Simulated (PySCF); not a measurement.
## BSi4N3H14: excited-state calculation

System: BSi4N3H14.
Method: TDDFT CAM-B3LYP/def2-SVPD, vertical, gas phase, core orbitals frozen in the response (PySCF 2.14.0).

The geometry comes from this level: PBE0-D3(BJ)/def2-SVP.

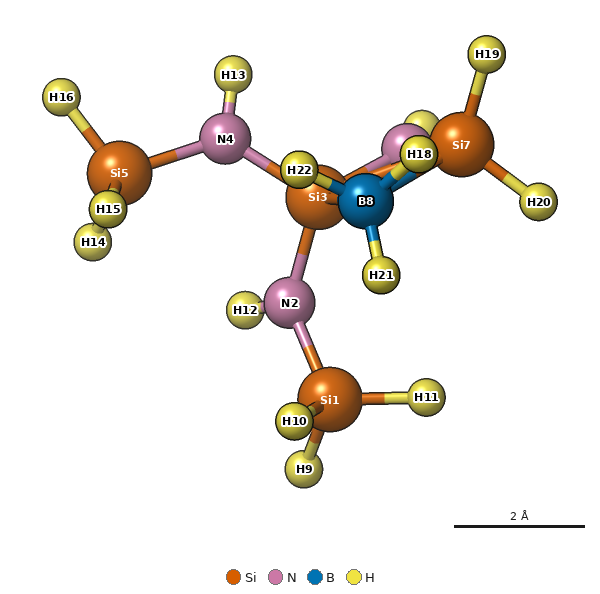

Figure 1. The structure (ball-and-stick view, seen at a tilt; atoms are numbered from 1 in the order of the input). Bond lengths as drawn: B–H 1.21 to 1.25 Å, B–Si 2.07 to 2.08 Å, H–N 1.01 to 1.02 Å, H–Si 1.49 to 1.50 Å, N–Si 1.73 to 1.75 Å and Si–Si 2.49 Å.

### Input
```
{"job": {"kind": "uv", "xc": "CAM-B3LYP", "basis": "def2-SVPD", "nstates": 6, "ntriplets": 2, "ip": true}, "charge": 0, "multiplicity": 1}
Si    -1.670344    -1.260274    -1.780563
N     -0.404642    -1.309902    -0.572544
Si     0.075045    -0.117428     0.578720
N      1.752254    -0.432856     0.847613
Si     2.892744    -0.998040    -0.348088
N     -0.767179     0.100735     2.075099
Si    -1.355326     1.661777     1.579528
B     -0.464008     1.692794    -0.291536
H     -1.936818    -2.680682    -2.166289
H     -1.286832    -0.505450    -3.010276
H     -2.922525    -0.663322    -1.228407
H      0.074849    -2.203998    -0.494252
H      2.144016    -0.077373     1.714130
H      2.640594    -2.426656    -0.718563
H      2.847152    -0.192475    -1.605886
H      4.256557    -0.900250     0.253095
H     -0.863561    -0.444524     2.924049
H     -0.756852     2.800148     0.209606
H     -0.947521     2.750290     2.519734
H     -2.820003     1.770020     1.322932
H     -1.235476     1.500318    -1.205330
H      0.693243     1.921670    -0.588632
```

The first line tells a small driver script what to run in PySCF; the rest is the geometry in Å.

Hardware: 1 CPU thread, shared host.

Launched with:
```bash
OMP_NUM_THREADS=1 python <driver script> task.json out
```

### What the program printed
```
coarse grid: 19448 points
cycle   1  E = -1354.7579698510  dE =  7.202e-01  |g| = 6.905e-01  |ddm| = 7.341e+00
cycle   2  E = -1354.7496834343  dE =  8.286e-03  |g| = 7.402e-01  |ddm| = 2.086e+00
cycle   3  E = -1354.8686623624  dE = -1.190e-01  |g| = 7.996e-02  |ddm| = 9.357e-01
cycle   4  E = -1354.8703741842  dE = -1.712e-03  |g| = 2.440e-02  |ddm| = 2.198e-01
cycle   5  E = -1354.8705744022  dE = -2.002e-04  |g| = 4.453e-03  |ddm| = 7.878e-02
cycle   6  E = -1354.8705791756  dE = -4.773e-06  |g| = 2.422e-03  |ddm| = 1.291e-02
final grid: 167096 points
cycle   7  E = -1355.0401079705  dE = -1.984e-05  |g| = 4.562e-03  |ddm| = 8.675e-02
cycle   8  E = -1355.0401052607  dE =  2.710e-06  |g| = 5.866e-03  |ddm| = 1.498e-02
cycle   9  E = -1355.0401126881  dE = -7.427e-06  |g| = 2.143e-04  |ddm| = 6.554e-03
cycle  10  E = -1355.0401126970  dE = -8.858e-09  |g| = 1.767e-04  |ddm| = 1.117e-03
cycle  11  E = -1355.0401127043  dE = -7.340e-09  |g| = 3.228e-05  |ddm| = 3.276e-04
cycle  12  E = -1355.0401127046  dE = -3.047e-10  |g| = 8.038e-06  |ddm| = 1.069e-04
```

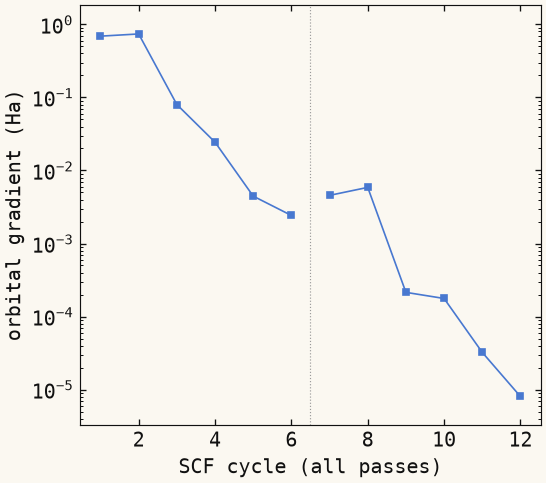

Figure 2. Convergence of the self-consistent field: orbital gradient against the SCF cycle. The dotted line marks the change from a coarse to the final integration grid. The first 6 cycles use a coarse grid, the final grid takes over at cycle 7, and the field converges after 12 cycles in all.

```
converged SCF energy = -1355.0401127046

Static polarisability (au): isotropic 140.500, principal 124.701 140.450 156.349

Singlet excitations
state   eV       nm        f      main configurations
  1   6.5813    188.4   0.00823   H-1->L+1 0.46, H-2->L+1 0.20, H-1->L 0.17
  2   6.6109    187.5   0.00604   H->L+1 0.25, H-1->L 0.24, H->L 0.14
  3   6.6793    185.6   0.01111   H-1->L 0.25, H->L 0.24
  4   6.7902    182.6   0.13088   H->L+1 0.36, H->L 0.24
  5   6.8559    180.8   0.06306   H-1->L+2 0.29, H-2->L 0.19, H->L+1 0.17
  6   7.2424    171.2   0.02044   H->L+2 0.48, H->L 0.13, H-2->L+1 0.08

Triplet excitations (Tamm-Dancoff, eV): 5.7921 6.3308
Vertical ionisation energy (delta-SCF) = 9.3823 eV
```

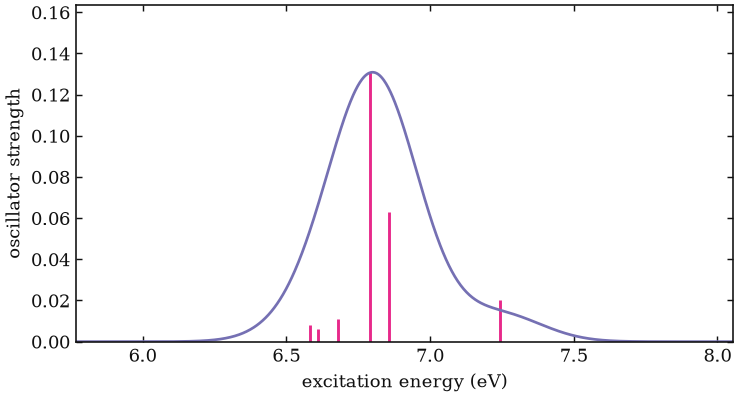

Figure 3. Computed excitations as sticks (degenerate states added up, dark ones marked on the axis), with a Gaussian envelope of 0.35 eV full width at half maximum, scaled to the tallest. Of the 6 states the lowest lies at 6.58 eV (f = 0.008); the strongest line is at 6.79 eV, or 183 nm (f = 0.131).

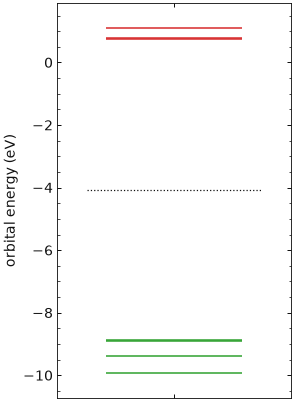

Figure 4. Orbital energies near the frontier; the dotted line parts filled from empty levels, and levels within 0.02 eV of each other stand side by side. Highest filled −8.88 eV, lowest empty 0.74 eV, 9.62 eV apart.

### Summary

```tsv
quantity	value
outcome	converged
total energy	−1355.040113 hartree
HOMO	−8.88 eV
LUMO	0.74 eV
dipole moment	2.83 D
mean polarisability	140.50 a.u.
vertical ionisation energy	9.38 eV
lowest singlet excitation	6.58 eV
wall time	15 min
peak memory	2 GiB
```

Hardware used: one thread of Intel Xeon Platinum 8488C. The machine was shared with other jobs.
